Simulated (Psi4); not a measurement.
# GeH4O2 (SMILES [OH][GeH2][OH]) at BHLYP/cc-pVDZ

Aim: the vertical singlet–triplet gap of GeH4O2 at BHLYP/cc-pVDZ, from 2 runs. 

Program for the calculation: Psi4 1.11.

### 1 The structure to begin with

GeH4O2: 7 atoms, total charge 0, spin state singlet. SMILES: `[OH][GeH2][OH]`. The coordinates come from a PBE0-D4/def2-TZVP relaxation. This is one conformer, not always the lowest.

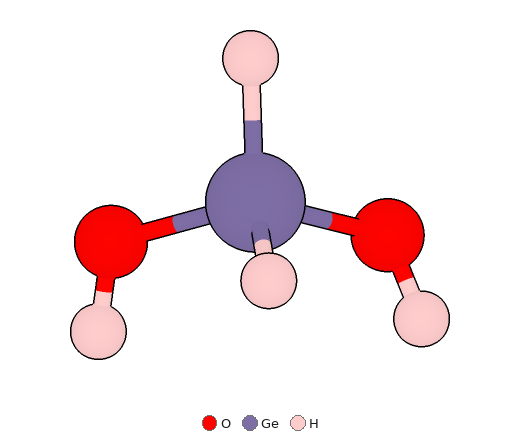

The structure, seen from a chosen angle (oxygen red, germanium purple, hydrogen pink).

### 2 Energy and gradient at BHLYP/cc-pVDZ

The input, run.py:

```python
import psi4

psi4.set_memory('2200 MB')
psi4.set_num_threads(1)
psi4.core.set_output_file('psi4.out', False)

mol = psi4.geometry("""
0 1
O     -1.491300    -0.416000    -0.173900
Ge     0.023500     0.377000     0.305300
O      1.347400    -0.798900     0.400600
H     -1.634900    -0.418700    -1.122100
H      0.363400     1.460500    -0.739100
H     -0.172500     0.863100     1.737300
H      1.625600    -1.135200    -0.453800
symmetry c1
""")

psi4.set_options({
    'basis': 'cc-pVDZ',
    'puream': True,
    'e_convergence': 1e-09,
    'd_convergence': 1e-08,
    'scf_type': 'pk',
    'dft_radial_points': 99,
    'dft_spherical_points': 590,
})

E, wfn = psi4.gradient("bhhlyp", return_wfn=True)
print('gradient / Eh bohr^-1')
print(E.np.round(6))
print(f'energy = {wfn.energy():.10f} Eh')
for k, v in sorted(psi4.core.scalar_variables().items()):
    print(f'{k:45s} {v:18.10f}')
```

On the command line:

```sh
python run.py
```

psi4.out:

```text
[...]
  Running in c1 symmetry.
[...]
  Nuclear repulsion =  219.679499594560724
[...]
  Multiplicity = 1
[...]
  Nalpha       = 26
  Nbeta        = 26
[...]
    Number of basis functions: 75
[...]
   @RKS iter   1: -2229.15431569368820   -3.52898e+00   1.54855e-02 DIIS/ADIIS
[...]
   @RKS iter  11: -2229.76409092551830   -9.09495e-13   4.83019e-09 DIIS
[...]
    Orbital Energies [Eh]
    ---------------------
    Doubly Occupied:
       1A   -401.295490     2A    -50.747194     3A    -45.104468
       4A    -45.104361     5A    -45.104088     6A    -19.682654
       7A    -19.681770     8A     -6.640558     9A     -4.738229
      10A     -4.737505    11A     -4.735997    12A     -1.430583
      13A     -1.427482    14A     -1.422786    15A     -1.420795
      16A     -1.420664    17A     -1.122515    18A     -1.102784
      19A     -0.653727    20A     -0.557814    21A     -0.521768
      22A     -0.447330    23A     -0.417707    24A     -0.406002
      25A     -0.374255    26A     -0.367963
[...]
  @RKS Final Energy: -2229.76409092551830
   => Energetics <=
    Nuclear Repulsion Energy =            219.6794995945607241
    One-Electron Energy =               -3542.0737172113485940
    Two-Electron Energy =                1142.6769745050041820
    DFT Exchange-Correlation Energy =     -50.0468478137344661
    Empirical Dispersion Energy =           0.0000000000000000
    VV10 Nonlocal Energy =                  0.0000000000000000
    Total Energy =                      -2229.7640909255183033
[...]
 Multipole Moments:
 ------------------------------------------------------------------------------------
     Multipole            Electronic (a.u.)      Nuclear  (a.u.)        Total (a.u.)
 ------------------------------------------------------------------------------------
 L = 1.  Multiply by 2.5417464519 to convert [e a0] to [Debye]
 Dipole X            :          0.2058340           -0.0702225            0.1356115
 Dipole Y            :          2.7274247           -2.3478850            0.3795397
 Dipole Z            :          1.1078463           -2.0944336           -0.9865872
 Magnitude           :                                                    1.0657369
[...]
  -Total Gradient:
     Atom            X                  Y                   Z
    ------   -----------------  -----------------  -----------------
       1        0.002170806605     0.000351369842     0.004290895749
       2       -0.000081368248    -0.004195557314    -0.001575133732
       3       -0.002883282559     0.002378951519     0.003492984864
       4        0.000041841155     0.000509976465    -0.003315964874
       5        0.000437012168     0.001102637063    -0.001718316317
       6       -0.000309816714     0.000494959704     0.002168560341
       7        0.000629050604    -0.000650263220    -0.003350569369
[...]
```

On the terminal:

```text
gradient / Eh bohr^-1
[[ 2.171e-03  3.510e-04  4.291e-03]
 [-8.100e-05 -4.196e-03 -1.575e-03]
 [-2.883e-03  2.379e-03  3.493e-03]
 [ 4.200e-05  5.100e-04 -3.316e-03]
 [ 4.370e-04  1.103e-03 -1.718e-03]
 [-3.100e-04  4.950e-04  2.169e-03]
 [ 6.290e-04 -6.500e-04 -3.351e-03]]
energy = -2229.7640909255 Eh
CURRENT ENERGY                                  -2229.7640909255
CURRENT REFERENCE ENERGY                        -2229.7640909255
DD SOLVATION ENERGY                                 0.0000000000
DFT FUNCTIONAL TOTAL ENERGY                     -2229.7640909255
DFT TOTAL ENERGY                                -2229.7640909255
DFT VV10 ENERGY                                     0.0000000000
DFT XC ENERGY                                     -50.0468478137
GRID ELECTRONS ALPHA                               25.9999998722
GRID ELECTRONS BETA                                25.9999998722
GRID ELECTRONS TOTAL                               51.9999997444
NUCLEAR REPULSION ENERGY                          219.6794995946
ONE-ELECTRON ENERGY                             -3542.0737172113
PCM POLARIZATION ENERGY                             0.0000000000
PE ENERGY                                           0.0000000000
SCF ITERATION ENERGY                            -2229.7640909255
SCF ITERATIONS                                     11.0000000000
SCF TOTAL ENERGY                                -2229.7640909255
TWO-ELECTRON ENERGY                              1142.6769745050
XC GRID RADIAL POINTS                              99.0000000000
XC GRID SPHERICAL POINTS                          590.0000000000
XC GRID TOTAL POINTS                           389944.0000000000
```

Run time: 45 s. Hardware: 1 thread of AMD EPYC 7R43 (Zen 3), shared host; peak memory 1.2 GiB.

### 3 The triplet: a single-point energy at UBHLYP/cc-pVDZ

The input, input.json:

```json
{
  "schema_name": "qcschema_input",
  "schema_version": 1,
  "molecule": {
    "schema_name": "qcschema_molecule",
    "schema_version": 2,
    "symbols": ["O", "Ge", "O", "H", "H", "H", "H"],
    "geometry": [-2.81814857, -0.78612607, -0.32862337, 0.04440856, 0.71242675, 0.57693339, 2.54621698, -1.5097022, 0.75702429, -3.08951324, -0.79122833, -2.12046168, 0.68672647, 2.75994501, -1.39669658, -0.32597776, 1.63102262, 3.2830212, 3.07193879, -2.1452171, -0.85755772],
    "molecular_charge": 0,
    "molecular_multiplicity": 3,
    "fix_symmetry": "c1",
    "fix_com": true,
    "fix_orientation": true
  },
  "driver": "energy",
  "model": {
    "method": "bhhlyp",
    "basis": "cc-pVDZ"
  },
  "keywords": {
    "reference": "uks",
    "puream": true,
    "e_convergence": 1e-09,
    "d_convergence": 1e-08,
    "scf_type": "pk",
    "dft_radial_points": 99,
    "dft_spherical_points": 590,
    "maxiter": 100
  }
}
```

On the command line:

```sh
psi4 --qcschema input.json -n 1 --memory 2200MB
```

stdout:

```text
[...]
  Running in c1 symmetry.
[...]
  Nuclear repulsion =  219.679499598505060
[...]
  Multiplicity = 3
[...]
  Nalpha       = 27
  Nbeta        = 25
[...]
    Number of basis functions: 75
[...]
   @UKS iter   1: -2228.77643522231892   -3.15110e+00   1.57692e-02 ADIIS/DIIS
[...]
   @UKS iter  23: -2229.50097588591871   -2.27374e-12   4.74854e-09 DIIS
[...]
   @S^2 Observed:                2.006913128E+00
[...]
    Orbital Energies [Eh]
    ---------------------
    Alpha Occupied:
       1A   -401.300410     2A    -50.753733     3A    -45.111394
       4A    -45.110544     5A    -45.109732     6A    -19.853151
       7A    -19.687695     8A     -6.647625     9A     -4.747379
      10A     -4.743575    11A     -4.740875    12A     -1.443848
      13A     -1.435674    14A     -1.428791    15A     -1.426921
      16A     -1.426370    17A     -1.286893    18A     -1.120051
      19A     -0.725366    20A     -0.630674    21A     -0.618986
      22A     -0.568501    23A     -0.514430    24A     -0.439729
      25A     -0.405025    26A     -0.392572    27A     -0.099635
    Alpha Virtual:
[...]
  @UKS Final Energy: -2229.50097588591871
   => Energetics <=
    Nuclear Repulsion Energy =            219.6794995985050605
    One-Electron Energy =               -3540.4085319730183983
    Two-Electron Energy =                1141.2264864522958305
    DFT Exchange-Correlation Energy =     -49.9984299637016534
    Empirical Dispersion Energy =           0.0000000000000000
    VV10 Nonlocal Energy =                  0.0000000000000000
    Total Energy =                      -2229.5009758859191606
  UHF NO Occupations:
  HONO-2 :   25  A 1.9981566
  HONO-1 :   26  A 1.0000000
[...]
 Multipole Moments:
 ------------------------------------------------------------------------------------
     Multipole            Electronic (a.u.)      Nuclear  (a.u.)        Total (a.u.)
 ------------------------------------------------------------------------------------
 L = 1.  Multiply by 2.5417464519 to convert [e a0] to [Debye]
 Dipole X            :          0.7305505           -0.4112045            0.3193460
 Dipole Y            :         -5.5421858            5.8855520            0.3433662
 Dipole Z            :        -21.0658787           20.7973811           -0.2684976
 Magnitude           :                                                    0.5403454
[...]
```

The result, in JSON:

```text
{
 "driver": "energy",
 "model": {
  "method": "bhhlyp",
  "basis": "cc-pVDZ"
 },
 "success": true,
 "return_result": -2229.5009758859187,
 "properties": {
  "calcinfo_nbasis": 75,
  "calcinfo_nmo": 75,
  "calcinfo_nalpha": 27,
  "calcinfo_nbeta": 25,
  "calcinfo_natom": 7,
  "nuclear_repulsion_energy": 219.67949959850506,
  "return_energy": -2229.5009758859187,
  "scf_one_electron_energy": -3540.4085319730184,
  "scf_two_electron_energy": 1141.2264864522958,
  "scf_xc_energy": -49.99842996370165,
  "scf_dipole_moment": [0.3193459815856128, 0.34336620334484547, -0.26849760633412956],
  "scf_total_energy": -2229.5009758859187,
  "scf_iterations": 23
 }
}
```

It took 45 s on 1 thread of AMD EPYC 7R43 (Zen 3), shared host; peak memory 1.2 GiB.

### 4 Outcome

Level: BHLYP/cc-pVDZ.

| quantity | value |
| --- | --- |
| singlet: total energy | -2229.76409 Eh |
| singlet: dipole moment | 2.71 D |
| singlet: HOMO energy | -10.01 eV |
| singlet: LUMO energy | 1.70 eV |
| singlet: HOMO–LUMO gap | 11.71 eV |
| singlet: largest force on an atom | 0.263 eV/Å |
| triplet: total energy | -2229.50098 Eh |
| triplet: dipole moment | 1.37 D |
| triplet: HOMO energy (highest over α and β) | -2.71 eV |
| triplet: ⟨S²⟩ | 2.007 |
| vertical energy of the triplet above the singlet | 7.160 eV |

In words: At this shape the triplet lies 7.16 eV (691 kJ/mol) above the singlet. The largest force (singlet) is 0.26 eV/Å: the shape isn't a stationary point for this species at this level.
